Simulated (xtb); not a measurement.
**Geometry relaxation, with input and output: CH$_{5}$ClSSi (charge −1) (part 1 of 4)**

- system: CH$_{5}$ClSSi, charge −1, multiplicity 2
- method: GFN1-xTB, ALPB solvent furane (xtb 6.7.1)

The geometry comes from this level: PBE0-D4/def2-TZVP.

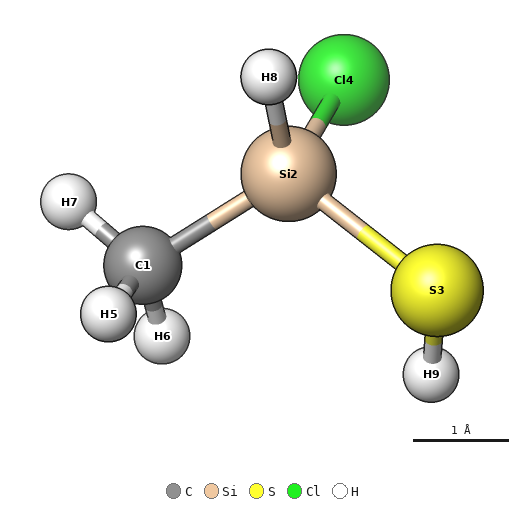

**Figure 1.** The input geometry (ball-and-stick view, seen at a tilt; atoms are numbered from 1 in the order of the input). Bond lengths as drawn: Cl–Si 2.06 Å, C–H 1.09 Å, C–Si 1.85 Å, H–S 1.34 Å, H–Si 1.48 Å and S–Si 2.13 Å.

Input file (in.coord):
```
$coord angs
    -0.2742000     1.0161000    -0.5380000  C
     0.0590000    -0.7729000    -0.1796000  Si
     1.5383000    -1.0453000     1.3248000  S
    -1.7290000    -1.6521000     0.3521000  Cl
     0.6447000     1.5119000    -0.8582000  H
    -0.6518000     1.5232000     0.3527000  H
    -1.0230000     1.1100000    -1.3279000  H
     0.5853000    -1.5112000    -1.3494000  H
     0.9393000    -0.2260000     2.2065000  H
$end
```

Run as:
```bash
xtb in.coord --opt --gfn1 --chrg -1 --uhf 1 --alpb furane --parallel 1 > run.log
```

The program's output:
```
* xtb version 6.7.1
   ID    Z sym.   atoms
    1    6 C      1
    2   14 Si     2
    3   16 S      3
    4   17 Cl     4
    5    1 H      5-9

           -------------------------------------------------
          |                Calculation Setup                |
           -------------------------------------------------

          program call               : xtb in.coord --opt --gfn1 --chrg -1 --uhf 1 --alpb furane --parallel 1
          coordinate file            : in.coord
          omp threads                :                     1

########################################################################
[WARNING] Please study the warnings concerning your input carefully
-1- prog_main_parseArguments: The use of '--gfn1' is discouraged, please use '--gfn 1' next time
########################################################################

           -------------------------------------------------
          |                 G F N 1 - x T B                 |
           -------------------------------------------------

      * Hamiltonian:
        H0-scaling (s, p, d)           1.850000    2.250000    2.000000
        zeta-weighting                 0.000000
      * Dispersion:
        s8                             2.400000
        a1                             0.630000
        a2                             5.000000
        s9                             0.000000
      * Repulsion:
        kExp                           1.500000
        rExp                           1.000000
      * Coulomb:
        alpha                          2.000000
        third order                    atomic
        anisotropic                    false
      * Halogen bond correction:
        rad-scale                      1.300000
        damping                        0.440000

      * Solvation model:               ALPB
        Solvent                        furane
        Parameter file                 internal GFN1-xTB/ALPB
        Dielectric constant                2.9400E+00
        Reference state                gsolv [1 M gas/solution]
        Free energy shift                  2.8947E-03 Eh       1.8165E+00 kcal/mol
        Temperature                        2.9815E+02 K
        Density                            9.3600E-01 kg/L
        Solvent mass                       6.8070E+01 g/mol
        Interaction kernel             P16
        Born radius scaling (c1)           1.3436E+00
        Born radii integrator          GBOBC
        Born offset                        0.0000E+00 a0       0.0000E+00 AA
        H-bond correction              true
        Ion screening                  false
        Surface tension                    1.0000E-05 Eh       1.5569E+01 dyn/cm
        Grid points                               230 per atom

          ...................................................
          :                      SETUP                      :
          :.................................................:
          :  # basis functions                  44          :
          :  # atomic orbitals                  41          :
          :  # shells                           21          :
          :  # electrons                        27          :
          :  # halogen bonds                     1          :
          :  max. iterations                   250          :
          :  Hamiltonian                  GFN1-xTB          :
          :  restarted?                      false          :
          :  GBSA solvation                   true          :
          :  PC potential                    false          :
          :  electronic temp.          300.0000000     K    :
          :  accuracy                    1.0000000          :
          :  -> integral cutoff          0.2500000E+02      :
          :  -> integral neglect         0.1000000E-07      :
          :  -> SCF convergence          0.1000000E-05 Eh   :
          :  -> wf. convergence          0.2000000E-04 e    :
          :  Broyden damping             0.4000000          :
          :  net charge                         -1          :
          :  unpaired electrons                  1          :
          ...................................................

 iter      E             dE          RMSdq      gap      omega  full diag
   1    -14.9231643 -0.149232E+02  0.699E+00    0.23       0.0  T
   2    -14.9538530 -0.306887E-01  0.401E+00    0.14       1.0  T
   3    -14.9531846  0.668442E-03  0.128E+00    0.13       1.0  T
   4    -14.9559678 -0.278318E-02  0.220E-01    0.14       1.0  T
   5    -14.9562387 -0.270967E-03  0.483E-02    0.14       1.0  T
   6    -14.9562495 -0.107441E-04  0.168E-02    0.14       2.0  T
   7    -14.9562501 -0.626159E-06  0.567E-03    0.14       5.9  T
   8    -14.9562502 -0.854636E-07  0.320E-03    0.14      10.4  T
   9    -14.9562502 -0.114706E-07  0.631E-04    0.14      52.9  T
  10    -14.9562502 -0.570319E-09  0.226E-04    0.14     147.5  T
  11    -14.9562502 -0.363620E-10  0.101E-04    0.14     331.2  T
  12    -14.9562502 -0.753619E-10  0.232E-05    0.14    1436.5  T

   *** convergence criteria satisfied after 12 iterations ***

         #    Occupation            Energy/Eh            Energy/eV
      -------------------------------------------------------------
         1        2.0000           -0.8079050             -21.9842
       ...           ...                  ...                  ...
         8        2.0000           -0.4157608             -11.3134
         9        2.0000           -0.4141472             -11.2695
        10        2.0000           -0.4059123             -11.0454
        11        2.0000           -0.3666983              -9.9784
        12        2.0000           -0.3530391              -9.6067
        13        2.0000           -0.3266042              -8.8874
        14        0.9334           -0.0780666              -2.1243 (HOMO)
        15        0.0613           -0.0729664              -1.9855 (LUMO)
        16        0.0054           -0.0705977              -1.9211
        17                         -0.0503390              -1.3698
        18                         -0.0195970              -0.5333
        19                          0.0040547               0.1103
       ...                                ...                  ...
        41                          1.3918157              37.8732
      -------------------------------------------------------------
                  HL-Gap            0.0051002 Eh            0.1388 eV
             Fermi-level           -0.1389473 Eh           -3.7809 eV

 SCC (total)                   0 d,  0 h,  0 min,  0.008 sec
 SCC setup                      ...        0 min,  0.000 sec (  2.637%)
 Dispersion                     ...        0 min,  0.000 sec (  0.330%)
 classical contributions        ...        0 min,  0.000 sec (  0.141%)
 integral evaluation            ...        0 min,  0.002 sec ( 23.522%)
 iterations                     ...        0 min,  0.003 sec ( 31.174%)
 molecular gradient             ...        0 min,  0.003 sec ( 40.742%)
 printout                       ...        0 min,  0.000 sec (  1.375%)

         :::::::::::::::::::::::::::::::::::::::::::::::::::::
         ::                     SUMMARY                     ::
         :::::::::::::::::::::::::::::::::::::::::::::::::::::
         :: total energy             -14.856988858761 Eh    ::
         :: total w/o Gsasa/hb       -14.851140036151 Eh    ::
         :: gradient norm              0.094062962926 Eh/a0 ::
         :: HOMO-LUMO gap              0.138782942748 eV    ::
         ::.................................................::
         :: SCC energy               -14.956250193308 Eh    ::
         :: -> electrostatic           0.101436105696 Eh    ::
         :: -> Gsolv                  -0.062875229929 Eh    ::
         ::    -> Gelec               -0.057026407319 Eh    ::
         ::    -> Gsasa               -0.008743523804 Eh    ::
         ::    -> Ghb                 -0.000000020694 Eh    ::
         ::    -> Gshift               0.002894721888 Eh    ::
         :: repulsion energy           0.103016987947 Eh    ::
         :: dispersion energy         -0.003755653400 Eh    ::
         :: halogen bond corr.         0.000000000000 Eh    ::
         :: add. restraining           0.000000000000 Eh    ::
         :: total charge              -1.000000000001 e     ::
         :::::::::::::::::::::::::::::::::::::::::::::::::::::

      -----------------------------------------------------------
     |                   =====================                   |
     |                        A N C O P T                        |
     |                   =====================                   |
     |               Approximate Normal Coordinate               |
     |                Rational Function Optimizer                |
      -----------------------------------------------------------
      -----------------------------------------------------------
     |                   =====================                   |
     |                        A N C O P T                        |
     |                   =====================                   |
     |               Approximate Normal Coordinate               |
     |                Rational Function Optimizer                |
      -----------------------------------------------------------

          ...................................................
          :                      SETUP                      :
          :.................................................:
          :   optimization level            normal          :
          :   max. optcycles                   200          :
          :   ANC micro-cycles                  20          :
          :   degrees of freedom                21          :
          :.................................................:
          :   RF solver                   davidson          :
          :   write xtbopt.log                true          :
          :   linear?                        false          :
          :   energy convergence         0.5000000E-05 Eh   :
          :   grad. convergence          0.1000000E-02 Eh/α :
          :   maxmium RF displ.          1.0000000          :
          :   Hlow (freq-cutoff)         0.1000000E-01      :
          :   Hmax (freq-cutoff)         5.0000000          :
          :   S6 in model hess.         20.0000000          :
          ...................................................

generating ANC from exact Hessian ...
Using Lindh-Hessian (1995)
 Shifting diagonal of input Hessian by    9.1259942097217765E-003
 Lowest  eigenvalues of input Hessian
    0.000000    0.000000    0.000000    0.000000    0.000000    0.000000
    0.010000    0.011595    0.013012    0.013182    0.014852    0.016397
    0.021630    0.023300    0.054979    0.056929    0.099322    0.125792
 Highest eigenvalues
    0.405673    0.512883    0.794526    0.981286    1.074663    1.080510

........................................................................
.............................. CYCLE    1 ..............................
........................................................................

 iter      E             dE          RMSdq      gap      omega  full diag
   1    -14.9562502 -0.149563E+02  0.467E-06    0.14       0.0  T
   2    -14.9562502 -0.124345E-12  0.137E-06    0.14   24326.6  T
   3    -14.9562502 -0.106581E-13  0.901E-07    0.14   36986.8  T
     SCC iter.                  ...        0 min,  0.001 sec
     gradient                   ...        0 min,  0.003 sec
 * total energy  :   -14.8569889 Eh     change       -0.2630784E-11 Eh
   gradient norm :     0.0940585 Eh/α   predicted     0.0000000E+00 (-100.00%)
   displ. norm   :     0.6108569 α      lambda       -0.4241860E-01
   maximum displ.:     0.3128813 α      in ANC's #4, #11, #6, ...

........................................................................
.............................. CYCLE    2 ..............................
........................................................................

 iter      E             dE          RMSdq      gap      omega  full diag
   1    -14.9804677 -0.149805E+02  0.808E-01    1.28       0.0  T
   2    -14.9807066 -0.238884E-03  0.471E-01    1.26       1.0  T
   3    -14.9807406 -0.340333E-04  0.756E-02    1.24       1.0  T
   4    -14.9807443 -0.367983E-05  0.295E-02    1.24       1.1  T
   5    -14.9807447 -0.383433E-06  0.759E-03    1.24       4.4  T
   6    -14.9807447 -0.322420E-07  0.173E-03    1.24      19.3  T
   7    -14.9807447 -0.366195E-08  0.392E-04    1.24      85.1  T
   8    -14.9807447 -0.173461E-09  0.702E-05    1.24     474.8  T
   9    -14.9807447 -0.953015E-11  0.153E-05    1.24    2180.4  T
     SCC iter.                  ...        0 min,  0.002 sec
     gradient                   ...        0 min,  0.003 sec
 * total energy  :   -14.8973764 Eh     change       -0.4038759E-01 Eh
   gradient norm :     0.0602380 Eh/α   predicted    -0.2912346E-01 ( -27.89%)
   displ. norm   :     0.9298965 α      lambda       -0.5084303E-01
   maximum displ.:     0.4768251 α      in ANC's #4, #2, #8, ...

........................................................................
.............................. CYCLE    3 ..............................
........................................................................

 iter      E             dE          RMSdq      gap      omega  full diag
   1    -14.9970941 -0.149971E+02  0.827E-01    2.74       0.0  T
   2    -14.9974468 -0.352694E-03  0.534E-01    2.74       1.0  T
   3    -14.9974672 -0.204052E-04  0.945E-02    2.73       1.0  T
   4    -14.9974827 -0.154806E-04  0.303E-02    2.73       1.1  T
   5    -14.9974835 -0.792682E-06  0.602E-03    2.74       5.5  T
   6    -14.9974836 -0.625884E-07  0.153E-03    2.74      21.8  T
   7    -14.9974836 -0.103914E-07  0.915E-04    2.74      36.4  T
   8    -14.9974836 -0.256151E-08  0.195E-04    2.74     170.6  T
   9    -14.9974836 -0.167386E-09  0.241E-05    2.74    1384.5  T
     SCC iter.                  ...        0 min,  0.001 sec
     gradient                   ...        0 min,  0.003 sec
 * total energy  :   -14.9259861 Eh     change       -0.2860969E-01 Eh
   gradient norm :     0.0415252 Eh/α   predicted    -0.4740371E-01 (  65.69%)
   displ. norm   :     0.6331037 α      lambda       -0.1510873E-01
   maximum displ.:     0.4194588 α      in ANC's #2, #1, #3, ...

........................................................................
.............................. CYCLE    4 ..............................
........................................................................

 iter      E             dE          RMSdq      gap      omega  full diag
   1    -15.0145940 -0.150146E+02  0.352E-01    3.12       0.0  T
   2    -15.0148332 -0.239171E-03  0.180E-01    3.12       1.0  T
   3    -15.0148541 -0.208800E-04  0.617E-02    3.11       1.0  T
   4    -15.0148555 -0.149565E-05  0.250E-02    3.11       1.3  T
   5    -15.0148557 -0.114530E-06  0.510E-03    3.11       6.5  T
   6    -15.0148557 -0.217920E-07  0.132E-03    3.11      25.2  T
   7    -15.0148557 -0.102156E-08  0.168E-04    3.11     198.1  T
   8    -15.0148557 -0.427960E-10  0.267E-05    3.11    1246.9  T
     SCC iter.                  ...        0 min,  0.001 sec
     gradient                   ...        0 min,  0.003 sec
 * total energy  :   -14.9356410 Eh     change       -0.9654884E-02 Eh
   gradient norm :     0.0245094 Eh/α   predicted    -0.1058232E-01 (   9.61%)
   displ. norm   :     0.5660648 α      lambda       -0.8013623E-02
   maximum displ.:     0.3899570 α      in ANC's #4, #2, #3, ...

........................................................................
.............................. CYCLE    5 ..............................
........................................................................

 iter      E             dE          RMSdq      gap      omega  full diag
   1    -15.0176613 -0.150177E+02  0.273E-01    3.49       0.0  T
   2    -15.0178150 -0.153698E-03  0.114E-01    3.49       1.0  T
   3    -15.0178250 -0.999197E-05  0.525E-02    3.48       1.0  T
   4    -15.0178256 -0.604003E-06  0.190E-02    3.48       1.8  T
   5    -15.0178258 -0.147369E-06  0.388E-03    3.48       8.6  T
   6    -15.0178258 -0.822268E-08  0.884E-04    3.48      37.7  T
   7    -15.0178258 -0.502988E-09  0.853E-05    3.48     390.8  T
   8    -15.0178258 -0.148646E-10  0.247E-05    3.48    1349.6  T
     SCC iter.                  ...        0 min,  0.001 sec
     gradient                   ...        0 min,  0.003 sec
 * total energy  :   -14.9394480 Eh     change       -0.3806996E-02 Eh
   gradient norm :     0.0322993 Eh/α   predicted    -0.5290721E-02 (  38.97%)
   displ. norm   :     0.4355605 α      lambda       -0.4466034E-02
   maximum displ.:     0.3439147 α      in ANC's #1, #5, #3, ...

........................................................................
.............................. CYCLE    6 ..............................
........................................................................
```

Timing: the xtb run behind this (9 atoms in its input) needed 0.17 s of wall time on one thread of Intel Xeon 6975P-C (Granite Rapids). The host was shared with other jobs, which can slow a run.
